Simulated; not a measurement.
# Simulated STM of Ni(110) with every third atom of each close-packed row removed

What would an STM show on Ni(110) with every third atom of each close-packed row removed at several biases?

Main program and level: unnamed code; plane-wave DFT, PBE-D3(BJ), built-in PAW, in the first sound run; inputs show where later runs differ.

### Step 1. The starting structure

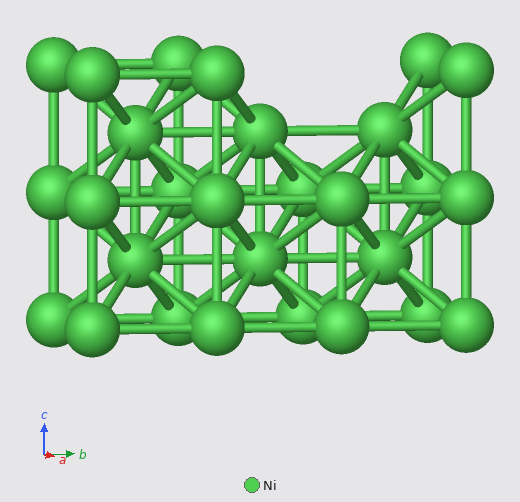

The cell as given, from the side, with the c axis up (nickel green). Some periodic images of atoms are drawn too.

The cell holds 14 atoms: 14 Ni. Cell: a = 3.520 Å, b = 7.467 Å, c = 21.978 Å, α = 90.0°, β = 90.0°, γ = 90.0°. Vacuum lies along c.

### Step 2. Relaxation

The structure is relaxed first, because levels and dipoles at a surface follow the positions of the outer atoms.

The input, input.yaml:

```yaml
crystal:
  lattice:
    - [3.52, 0.0, 0.0]
    - [0.0, 7.4670476093, 0.0]
    - [0.0, 0.0, 21.9780317396]
  atoms:
    - { symbol: Ni, position: [0.0, 0.0, 0.3867498282], spin: 0.7 }
    - { symbol: Ni, position: [0.0, 0.33333333, 0.3867498282], spin: 0.7 }
    - { symbol: Ni, position: [0.0, 0.66666667, 0.3867498282], spin: 0.7 }
    - { symbol: Ni, position: [0.5, 0.16666667, 0.4433749141], spin: 0.7 }
    - { symbol: Ni, position: [0.5, 0.5, 0.4433749141], spin: 0.7 }
    - { symbol: Ni, position: [0.5, 0.83333333, 0.4433749141], spin: 0.7 }
    - { symbol: Ni, position: [0.0, 0.0, 0.5], spin: 0.7 }
    - { symbol: Ni, position: [0.0, 0.33333333, 0.5], spin: 0.7 }
    - { symbol: Ni, position: [0.0, 0.66666667, 0.5], spin: 0.7 }
    - { symbol: Ni, position: [0.5, 0.16666667, 0.5566250859], spin: 0.7 }
    - { symbol: Ni, position: [0.5, 0.5, 0.5566250859], spin: 0.7 }
    - { symbol: Ni, position: [0.5, 0.83333333, 0.5566250859], spin: 0.7 }
    - { symbol: Ni, position: [0.0, 0.0, 0.6132501718], spin: 0.7 }
    - { symbol: Ni, position: [0.0, 0.33333333, 0.6132501718], spin: 0.7 }
magnetization:
  spin_polarized: true
kpoints:
  mp_grid: { grid: [8, 4, 1] }
hamiltonian:
  xc: pbe
  dispersion: d3bj
scf:
  occupations: { method: fermi_dirac, width: 0.1 }
  convergence: { dr2_threshold: 1.0e-08 }
efield:
  axis: 3
  dipole_correction: true
  ramp_position: 0.97
  ramp_width: 0.06
relax:
  f_tol: 0.015
  max_steps: 90
  constraints: [{ sites: [0, 1, 2, 3, 4, 5] }]
output:
  write_potential: true
  write_density: true
  volumetric_format: npy
```

Run with:

```
dft run input.yaml --threads 4 --pin off --max-ram 12288MiB --backend cpu --events-out ev --progress --plain --runs-dir out
```

Numbers of over 12 decimals in the logs are rounded to 6 here.

What it wrote:

```text
Engine: dft, aarch64-unknown-linux-gnu
Pseudopotentials: kind: paw
Pseudopotential: Ni, paw, valence charge 18, recommended cutoff 420 eV (normal), Ni.paw
Functional definition: PBE
  parameter kappa = 0.804
  parameter beta = 0.066725
  exchange = pbe_x(kappa = kappa, mu = beta*pi^2/3)
  correlation = pbe_c(beta = beta)
Crystal: 14 atoms, lattice volume = 577.671 Å³
Basis set: ecut = 420 eV, 11319 PW (Γ), exchange–correlation on 48×100×300 points (8 copies of the dense FFT grid, shifted against one another)
Bands: 158, of which v1, the nominal top of the filled ones, is band 126 counted from 1 (125 counted from 0)
Symmetry: 4 space group operations
k-points: 15 of 32
Non-local potential: Ni, projectors of the file, l = 0: 3, l = 1: 2, l = 2: 3, l = 3: 1
PAW form: soft (Blöchl's): semilocal exchange-correlation on the pseudo side does not see the compensation charge
PAW one-centre angular grid: Ni, 590 points (default); XC on 64 Gauss nodes
Initial density: superposition of atomic densities (neutral atoms: chi_scale 0, normalization atom)
Starting moments: Σ|m| = 9.8 μB on 14 of 14 sites
Initial wavefunctions: pseudopotential atomic-orbital guess
Functional: x = pbe(κ = 0.804, μ = 0.219515), c = pbe(β = 0.066725)
SCF iter   1: F=—  HF=-81738.478030 eV  |F-HF|=—  |Δ(HF+E_count)|=         —  Δρ=1.99e-2 (↑1.79e-2 ↓1.99e-2)  dr2=1.61e1  dr2_m=1.01e0  M=10.671 μB ∫|m|=11.099 μB  β_m=1.00  ethr=3.10e-3  p=0.000 e·Å  D=7.03e-8 V/Å  ΔV_dip=-0.00 eV  dr2_dipole=3.39e-2  V_vac-E_F(+/−)=7.01/7.01 eV  ⟨swp⟩=10.2  Hψ=24358  notcnv=0  defer=269
Mixer restart at iter 1: flushing history
efield: sawtooth ramp at fractional position 0.9700 (set: `efield.ramp_position`, or a place that a band, a saddle search or an elastic batch's reference lends), width 0.0600; the density the first Hamiltonian is built on has a dipole p = 0.000 e·Å; the dipole correction subtracts the counter field D = 7.03e-8 V/Å, which shifts the + side's vacuum level by -0.00 eV against the − side's; the planar-averaged density in the ramp window peaks in size at 7.1e-6 e/Å³
preconditioner: auto → LDOS  [metal: Δε(μ)=0.003 eV  Ē_g=6.661 eV  σ=0.100 eV  W_gap=0.01  n_scr=126 (ndim 8)  ℏωp=18.3 eV  f_vac=0.645  D(μ)=32.38/eV (n_scr^D=314)]
spin=Collinear: LDOS preconditioning applied to the charge; magnetization (m = ρ↑ − ρ↓) channel mixes plain (no charge-response kernel on spin).
SCF iter   2: F=—  HF=-81740.872468 eV  |F-HF|=—  |Δ(HF+E_count)|=    2.39e0  Δρ=1.42e-2 (↑1.42e-2 ↓1.06e-2)  dr2=4.53e0  dr2_m=4.00e-2  M=10.717 μB ∫|m|=11.578 μB  β_m=0.35  ethr=3.10e-3  p=0.013 e·Å  D=4.15e-3 V/Å  ΔV_dip=-0.09 eV  dr2_dipole=6.40e-3  V_vac-E_F(+/−)=5.95/6.04 eV  ⟨swp⟩=2.8  Hψ=7956  notcnv=0  defer=417
density mixer auto → msr1: a metal under ldos (density of states about μ 3.92 of a free-electron gas's, 126 screened modes)
SCF iter   3: F=—  HF=-81747.169181 eV  |F-HF|=—  |Δ(HF+E_count)|=    6.30e0  Δρ=3.92e-3 (↑3.37e-3 ↓3.92e-3)  dr2=5.09e-1  dr2_m=8.35e-3  M=10.839 μB ∫|m|=11.876 μB  β_m=0.42  ethr=1.80e-3  p=0.021 e·Å  D=6.65e-3 V/Å  ΔV_dip=-0.15 eV  dr2_dipole=2.81e-4  V_vac-E_F(+/−)=5.20/5.35 eV  ⟨swp⟩=2.8  Hψ=7561  notcnv=0  defer=422
SCF iter   4: F=—  HF=-81750.764004 eV  |F-HF|=—  |Δ(HF+E_count)|=    3.59e0  Δρ=6.40e-3 (↑3.83e-3 ↓6.40e-3)  dr2=4.00e-1  dr2_m=1.75e-2  M=10.715 μB ∫|m|=11.888 μB  β_m=0.71  ethr=2.02e-4  p=0.026 e·Å  D=8.11e-3 V/Å  ΔV_dip=-0.18 eV  dr2_dipole=3.42e-4  V_vac-E_F(+/−)=4.72/4.89 eV  ⟨swp⟩=2.4  Hψ=7737  notcnv=0  defer=417
SCF iter   5: F=—  HF=-81752.344854 eV  |F-HF|=—  |Δ(HF+E_count)|=    1.58e0  Δρ=3.89e-3 (↑2.54e-3 ↓3.89e-3)  dr2=1.50e-1  dr2_m=5.59e-3  M=10.487 μB ∫|m|=11.755 μB  β_m=0.65  ethr=1.59e-4  p=0.021 e·Å  D=6.67e-3 V/Å  ΔV_dip=-0.15 eV  dr2_dipole=8.15e-6  V_vac-E_F(+/−)=4.49/4.63 eV  ⟨swp⟩=2.1  Hψ=8599  notcnv=0  defer=423
SCF iter   6: F=—  HF=-81752.351536 eV  |F-HF|=—  |Δ(HF+E_count)|=         —  Δρ=3.40e-3 (↑8.15e-4 ↓3.40e-3)  dr2=4.63e-2  dr2_m=2.11e-2  M=10.190 μB ∫|m|=11.450 μB  β_m=0.65  ethr=5.97e-5  p=0.022 e·Å  D=6.78e-3 V/Å  ΔV_dip=-0.15 eV  dr2_dipole=1.26e-4  V_vac-E_F(+/−)=4.46/4.61 eV  ⟨swp⟩=2.2  Hψ=7763  notcnv=0  defer=420
SCF iter   7: F=—  HF=-81752.349176 eV  |F-HF|=—  |Δ(HF+E_count)|=   2.36e-3  Δρ=1.85e-3 (↑7.05e-4 ↓1.85e-3)  dr2=1.87e-2  dr2_m=3.56e-3  M=10.181 μB ∫|m|=11.435 μB  β_m=0.76  ethr=1.84e-5  p=0.022 e·Å  D=7.05e-3 V/Å  ΔV_dip=-0.15 eV  dr2_dipole=6.96e-8  V_vac-E_F(+/−)=4.41/4.56 eV  ⟨swp⟩=1.9  Hψ=5805  notcnv=0  defer=420
SCF iter   8: F=—  HF=-81752.349522 eV  |F-HF|=—  |Δ(HF+E_count)|=   3.46e-4  Δρ=5.54e-4 (↑3.64e-4 ↓5.54e-4)  dr2=3.37e-3  dr2_m=1.14e-4  M=10.165 μB ∫|m|=11.410 μB  β_m=0.65  ethr=7.43e-6  p=0.021 e·Å  D=6.66e-3 V/Å  ΔV_dip=-0.15 eV  dr2_dipole=4.51e-6  V_vac-E_F(+/−)=4.39/4.53 eV  ⟨swp⟩=2.0  Hψ=7261  notcnv=0  defer=422
SCF iter   9: F=—  HF=-81752.349116 eV  |F-HF|=—  |Δ(HF+E_count)|=   4.06e-4  Δρ=2.19e-4 (↑1.19e-4 ↓2.19e-4)  dr2=3.62e-4  dr2_m=7.07e-5  M=10.158 μB ∫|m|=11.405 μB  β_m=0.71  ethr=1.34e-6  p=0.022 e·Å  D=6.83e-3 V/Å  ΔV_dip=-0.15 eV  dr2_dipole=8.69e-7  V_vac-E_F(+/−)=4.37/4.52 eV  ⟨swp⟩=2.4  Hψ=8231  notcnv=0  defer=422
SCF iter  10: F=—  HF=-81752.349087 eV  |F-HF|=—  |Δ(HF+E_count)|=   2.86e-5  Δρ=1.16e-4 (↑8.04e-5 ↓1.16e-4)  dr2=1.23e-4  dr2_m=8.76e-6  M=10.152 μB ∫|m|=11.402 μB  β_m=0.68  ethr=1.44e-7  p=0.022 e·Å  D=6.81e-3 V/Å  ΔV_dip=-0.15 eV  dr2_dipole=1.85e-8  V_vac-E_F(+/−)=4.36/4.51 eV  ⟨swp⟩=3.1  Hψ=9663  notcnv=0  defer=422
SCF iter  11: F=—  HF=-81752.349125 eV  |F-HF|=—  |Δ(HF+E_count)|=   3.74e-5  Δρ=6.84e-5 (↑3.79e-5 ↓6.84e-5)  dr2=3.57e-5  dr2_m=4.50e-6  M=10.154 μB ∫|m|=11.404 μB  β_m=0.59  ethr=4.89e-8  p=0.022 e·Å  D=6.77e-3 V/Å  ΔV_dip=-0.15 eV  dr2_dipole=2.66e-7  V_vac-E_F(+/−)=4.36/4.51 eV  ⟨swp⟩=2.0  Hψ=7990  notcnv=0  defer=422
SCF iter  12: F=—  HF=-81752.349122 eV  |F-HF|=—  |Δ(HF+E_count)|=   2.74e-6  Δρ=1.86e-5 (↑1.86e-5 ↓1.81e-5)  dr2=3.04e-6  dr2_m=5.27e-7  M=10.155 μB ∫|m|=11.405 μB  β_m=0.59  ethr=1.42e-8  p=0.022 e·Å  D=6.78e-3 V/Å  ΔV_dip=-0.15 eV  dr2_dipole=5.56e-9  V_vac-E_F(+/−)=4.36/4.51 eV  ⟨swp⟩=2.0  Hψ=6804  notcnv=0  defer=422
SCF iter  13: F=—  HF=-81752.349122 eV  |F-HF|=—  |Δ(HF+E_count)|=   5.41e-7  Δρ=8.84e-6 (↑4.53e-6 ↓8.84e-6)  dr2=2.00e-7  dr2_m=1.52e-7  M=10.155 μB ∫|m|=11.405 μB  β_m=0.74  ethr=1.21e-9  p=0.022 e·Å  D=6.77e-3 V/Å  ΔV_dip=-0.15 eV  dr2_dipole=2.26e-10  V_vac-E_F(+/−)=4.36/4.51 eV  ⟨swp⟩=2.2  Hψ=7581  notcnv=0  defer=422
[...]
SCF iter   6: F=—  HF=-81752.521883 eV  |F-HF|=—  |Δ(HF+E_count)|=   2.59e-6  Δρ=1.02e-5 (↑1.01e-5 ↓1.02e-5)  dr2=1.08e-6  dr2_m=1.76e-7  M=10.059 μB ∫|m|=11.284 μB  β_m=0.67  ethr=3.38e-10  p=0.005 e·Å  D=1.54e-3 V/Å  ΔV_dip=-0.03 eV  dr2_dipole=2.64e-8  V_vac-E_F(+/−)=4.45/4.49 eV  ⟨swp⟩=3.1  Hψ=10210  notcnv=0  defer=426
SCF iter   7: F=—  HF=-81752.521883 eV  |F-HF|=—  |Δ(HF+E_count)|=   1.50e-7  Δρ=5.21e-6 (↑5.21e-6 ↓3.48e-6)  dr2=4.85e-7  dr2_m=3.60e-8  M=10.058 μB ∫|m|=11.283 μB  β_m=0.58  ethr=3.38e-10  p=0.005 e·Å  D=1.53e-3 V/Å  ΔV_dip=-0.03 eV  dr2_dipole=6.15e-8  V_vac-E_F(+/−)=4.45/4.49 eV  ⟨swp⟩=2.1  Hψ=8483  notcnv=0  defer=426
SCF iter   8: F=—  HF=-81752.521883 eV  |F-HF|=—  |Δ(HF+E_count)|=   1.54e-8  Δρ=2.76e-6 (↑1.47e-6 ↓2.76e-6)  dr2=2.30e-8  dr2_m=2.01e-8  M=10.058 μB ∫|m|=11.283 μB  β_m=0.73  ethr=1.92e-10  p=0.005 e·Å  D=1.53e-3 V/Å  ΔV_dip=-0.03 eV  dr2_dipole=2.35e-9  V_vac-E_F(+/−)=4.45/4.49 eV  ⟨swp⟩=2.1  Hψ=6899  notcnv=0  defer=426
SCF iter   9: F=—  HF=-81752.521883 eV  |F-HF|=—  |Δ(HF+E_count)|=   6.12e-8  Δρ=1.62e-6 (↑1.12e-6 ↓1.62e-6)  dr2=2.38e-8  dr2_m=1.80e-9  M=10.058 μB ∫|m|=11.283 μB  β_m=0.60  ethr=9.12e-12  p=0.005 e·Å  D=1.53e-3 V/Å  ΔV_dip=-0.03 eV  dr2_dipole=4.64e-14  V_vac-E_F(+/−)=4.45/4.49 eV  ⟨swp⟩=3.0  Hψ=9526  notcnv=0  defer=426
SCF iter  10: F=—  HF=-81752.521883 eV  |F-HF|=—  |Δ(HF+E_count)|=  4.07e-10  Δρ=5.43e-7 (↑4.43e-7 ↓5.43e-7)  dr2=2.10e-9  dr2_m=5.92e-10  M=10.058 μB ∫|m|=11.283 μB  β_m=0.59  ethr=9.12e-12  p=0.005 e·Å  D=1.53e-3 V/Å  ΔV_dip=-0.03 eV  dr2_dipole=4.59e-11  V_vac-E_F(+/−)=4.45/4.49 eV  ⟨swp⟩=2.0  Hψ=7745  notcnv=0  defer=426
SCF iter  11: F=—  HF=-81752.521883 eV  |F-HF|=—  |Δ(HF+E_count)|=   6.96e-9  Δρ=1.82e-7 (↑1.66e-7 ↓1.82e-7)  dr2=2.54e-10  dr2_m=9.25e-11  M=10.058 μB ∫|m|=11.283 μB  β_m=0.61  ethr=1.00e-12  p=0.005 e·Å  D=1.53e-3 V/Å  ΔV_dip=-0.03 eV  dr2_dipole=4.73e-11  V_vac-E_F(+/−)=4.45/4.49 eV  ⟨swp⟩=2.6  Hψ=7811  notcnv=0  defer=426
SCF iter  12: F=-81752.521883 eV  HF=-81752.521883 eV  |F-HF|=6.37e-9  |Δ(HF+E_count)|=  9.90e-10  Δρ=7.81e-7 (↑5.50e-8 ↓7.81e-7)  dr2=6.76e-9  dr2_m=8.34e-10  M=10.058 μB ∫|m|=11.283 μB  ethr=1.00e-12  p=0.005 e·Å  D=1.53e-3 V/Å  ΔV_dip=-0.03 eV  dr2_dipole=1.05e-9  V_vac-E_F(+/−)=4.45/4.49 eV  ⟨swp⟩=6.0  Hψ=25361  notcnv=0
SCF 5 converged in 12 iterations: F = -81752.521883 eV  dr2 = 6.76e-9
relax step   5: F+E_penalty+E_count = -81752.52188286 eV  Δ(F+E_penalty+E_count) = -1.522e-4 eV  max|allowed force component| = 2.555e-3 eV/Å  Δτ_max = 0.0040 Å  (12 SCF iters, accepted)
NSCF: frozen V_eff on 15 k-points
the band table was solved once a step of the walk had ended and its energy, with any forces and stress, was formed, with the checks that follow a solve (22911 applications of the Hamiltonian). They found nothing against the state; the energy, forces and stress were not computed again (output.eigenvalues in the input reference)
WARN: The output density's exchange-correlation potential varies sharply where the density is thin. Do not read a vacuum level from v_tot or v_xc, or from such a field of the output density. On a cell that repeats whose density bears no net charge and no dipole along the vacuum's axis use v_es (v_loc + v_h of the components); under efield.dipole_correction with no amplitude use v_es + v_field, which holds any externa [...]
SCF converged after 12 iterations
Magnetization: 10.0581 μB (131.0291 up, 120.9709 down)
Absolute magnetization: 11.2924 μB (∫|ρ↑−ρ↓|, with the PAW one-centre terms)
Spin contamination: 0.1394 ħ² per cell (⟨S²⟩ above its minimum at these occupations)
Per-site moments (μB) at R_I (Å): [(0.792375, 1.004058), (0.792375, 1.004058), (0.813207, 1.026719), (0.700101, 1.018130), (0.702399, 1.013033), (0.702399, 1.013033), (0.727140, 0.973611), (0.727140, 0.973611), (0.704987, 1.015933), (0.674407, 0.988989), (0.731706, 1.002781), (0.731706, 1.002781), (0.831443, 0.973611), (0.831443, 0.973611)]
Free energy (F): -81752.521883 eV
Harris-Foulkes:  -81752.521883 eV  (|F-HF|=6.37e-9)
Internal energy: -81751.649173 eV  (E = F + TS)
E sigma→0 (E₀):  -81752.085528 eV
Entropy (-TS):   -0.872710 eV (-62.336 meV/atom)
Fermi energy:    1.548658 eV
Dipole field:    D = 0.001503 V/Å  (p = 0.004797 e·Å, saw-weighted, corrected)
Work function:   Φ+ = 4.4551 eV   Φ− = 4.4881 eV
Levels:          The Fermi level and band energies are counted from a zero that moves with the ramp; work functions are not
--- Per-component energies (eV) ---
  E_band       = -8113.303180
  E_kinetic    = 3939.881150
  E_local      = -487615.466075  (includes V_loc(G=0)·N_el)
  E_nonlocal   = 8934.445389
  E_hartree    = 237770.795093
  E_xc         = -1170.842893
  E_vxc        = -1508.279891  (∫ρ·V_xc dr)
  E_paw        = -22844.901586  (= ΣΔE_a)
  E_vpaw       = -7405.572304  (= ΣTr[D̂ρ^β])
  E_aug_tail   = 0.007399  (compensation charges beyond the density's cutoff)
  E_efield     = 0.000004  (sawtooth field / dipole correction)
  E_vefield    = 0.081811  (∫n·V_field dr)
  E_ewald      = 179238.560522
  E_disp       = -4.128176  (pairwise vdW)
  E_smearing   = -0.872710  (= −TS)
  E_closure    = -0.000000  (closes the sum)
  Σ components = -81752.521883   (vs F -81752.521883, Δ=0.00e0)
--- Forces (eV/Å), atoms counted from 1 ---
  atom   1  Ni     0.00000000     0.01941978     0.57758177
  atom   2  Ni     0.00000000    -0.01941978     0.57758177
  atom   3  Ni     0.00000000     0.00000000     0.74690366
  atom   4  Ni     0.00000000     0.00000000    -0.66715563
  atom   5  Ni     0.00000000     0.13671818    -0.61677133
  atom   6  Ni     0.00000000    -0.13671818    -0.61677133
  atom   7  Ni     0.00000000     0.00111207    -0.00027353
  atom   8  Ni     0.00000000    -0.00111207    -0.00027353
  atom   9  Ni     0.00000000     0.00000000     0.00134658
  atom  10  Ni     0.00000000     0.00000000     0.00016885
  atom  11  Ni     0.00000000    -0.00255470    -0.00080722
  atom  12  Ni     0.00000000     0.00255470    -0.00080722
  atom  13  Ni     0.00000000     0.00215641    -0.00033019
  atom  14  Ni     0.00000000    -0.00215641    -0.00033019
  max |Σ_I F_I| component: 6.24e-5 eV/Å
--- Band table (eV; the first three rows and the last of 30) ---
  k-point 0 ↑: bands = [... 122 lower, 0.8163, 0.8460, 0.8709, 0.8796, 0.9477, 0.9761, 0.9794, 1.0044, ... 28 higher]
  k-point 1 ↑: bands = [... 122 lower, 0.8335, 0.8705, 0.8962, 0.8969, 0.9388, 0.9514, 1.0963, 1.1041, ... 28 higher]
  k-point 2 ↑: bands = [... 122 lower, 0.8081, 0.8340, 0.8408, 0.9206, 0.9286, 0.9449, 1.1038, 1.1113, ... 28 higher]
  k-point 14 ↓: bands = [... 122 lower, 1.6998, 1.7346, 1.7531, 1.7978, 1.8082, 1.8552, 1.8616, 1.9517, ... 28 higher]
--- Relaxed structure (5 steps of the walk, 5 accepted, 0 SCFs on fresh bases) ---
  F+E_penalty+E_count = -81752.52188286 eV   max|allowed force component| = 2.555e-3 eV/Å
  atoms:
    - { symbol: Ni, position: [0.0, 1.6666666697544893e-9, 0.3867498282] }
    - { symbol: Ni, position: [0.0, 0.333333, 0.3867498282] }
    - { symbol: Ni, position: [0.0, 0.666667, 0.3867498282] }
    - { symbol: Ni, position: [0.5, 0.166667, 0.443375] }
    - { symbol: Ni, position: [0.5, 0.500000, 0.443375] }
    - { symbol: Ni, position: [0.5, 0.833333, 0.443375] }
    - { symbol: Ni, position: [0, -0.00163706, 0.497499] }
    - { symbol: Ni, position: [0, 0.334970, 0.497499] }
    - { symbol: Ni, position: [0.0, 0.666667, 0.500536] }
    - { symbol: Ni, position: [0.5, 0.166667, 0.556153] }
    - { symbol: Ni, position: [0.5, 0.501545, 0.555285] }
    - { symbol: Ni, position: [0.5, 0.831788, 0.555285] }
    - { symbol: Ni, position: [0.0, 0.00244702, 0.604882] }
    - { symbol: Ni, position: [0.0, 0.330886, 0.604882] }
```

It took 11 min on 4 threads of Arm Neoverse V2, shared host; peak memory 2.9 GiB.

The steps of the relaxation:

```
step  energy less that of the first step (eV)  largest force component (eV/Å)
   1                                   0.0000                          0.9114
   2                                  -0.1119                          0.5528
   3                                  -0.1710                          0.1115
   4                                  -0.1726                          0.0244
   5                                  -0.1728                          0.0026
```

Forces are held to the 4 operations that the run works with; a distortion that breaks them can't arise in this run.

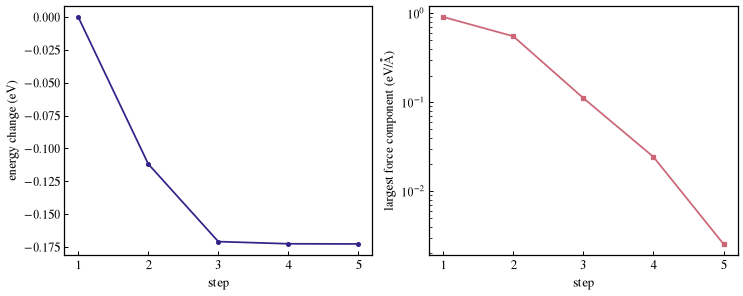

Energy and largest force along the relaxation.

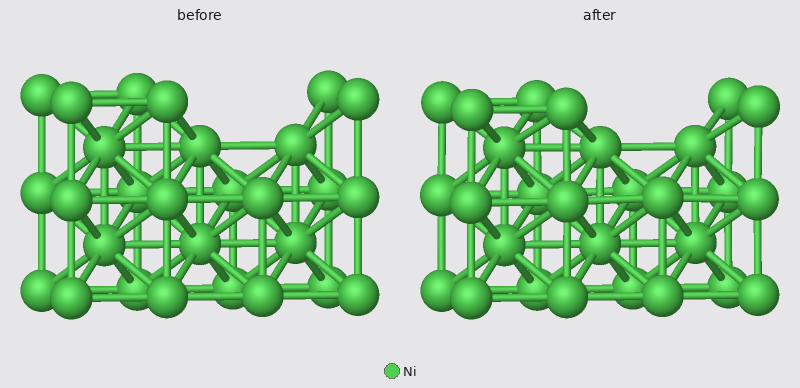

Before and after, at one scale.

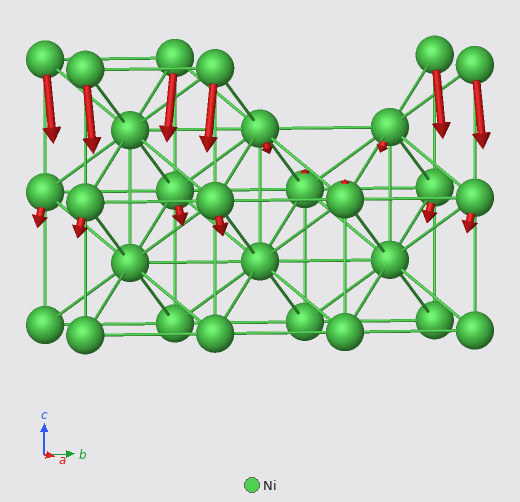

Displacements in the relaxation, exaggerated; the longest in the cell stands for 0.18 Å. Some periodic images of atoms are drawn too.

The atoms that moved most (Å):

```
atom     dx      dy      dz  length
Ni13  0.000   0.018  -0.184   0.185
Ni14  0.000  -0.018  -0.184   0.185
 Ni8  0.000   0.012  -0.055   0.056
 Ni7  0.000  -0.012  -0.055   0.056
Ni11  0.000   0.012  -0.029   0.032
Ni12  0.000  -0.012  -0.029   0.032
 Ni9  0.000   0.000   0.012   0.012
Ni10  0.000   0.000  -0.010   0.010
```

Numbers from this step:

* energy at zero smearing: -81752.0855 eV
* total moment: 10.06 μB
* work function, upper face: 4.455 eV
* work function, lower face: 4.488 eV
* dipole along the normal: 0.004797 e·Å
* step between the vacuum levels: -0.03302 eV

Site moment by atom:

```
atom  site moment (μB)
 Ni1             0.792
 Ni2             0.792
 Ni3             0.813
 Ni4             0.700
 Ni5             0.702
 Ni6             0.702
 Ni7             0.727
 Ni8             0.727
 Ni9             0.705
Ni10             0.674
Ni11             0.732
Ni12             0.732
Ni13             0.831
Ni14             0.831
```

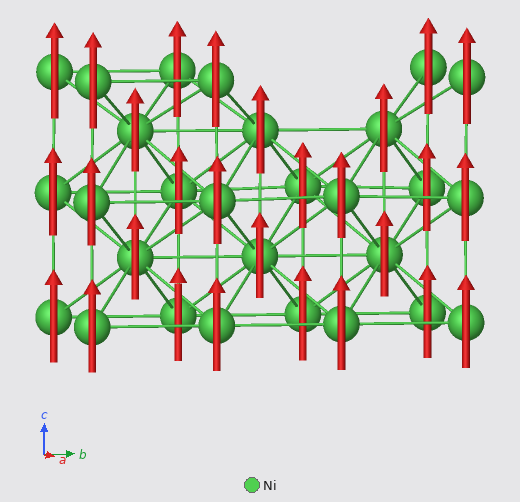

Site moment as arrows, the longest 0.831 μB. Up and down stand for the sign. Arrows give size and sign along the axis of quantisation, drawn up and down the page. Some periodic images of atoms are drawn too.

The relaxation took 5 steps and lowered the energy by 0.17 eV; the largest force on the free atoms ends at 0.0026 eV/Å.

The work function of the upper face is 4.46 eV.

[end of part 1 of 4]

[Logs are printed without paths, hosts, clocks, repeated set-up lines and the standing remarks that a program may print on its own settings, such as how far it seeks lower states.]

[Hosts, paths, dates, database ids (printed as entryN), source tags and the programs' standing remarks are cut or masked in the printed files.]
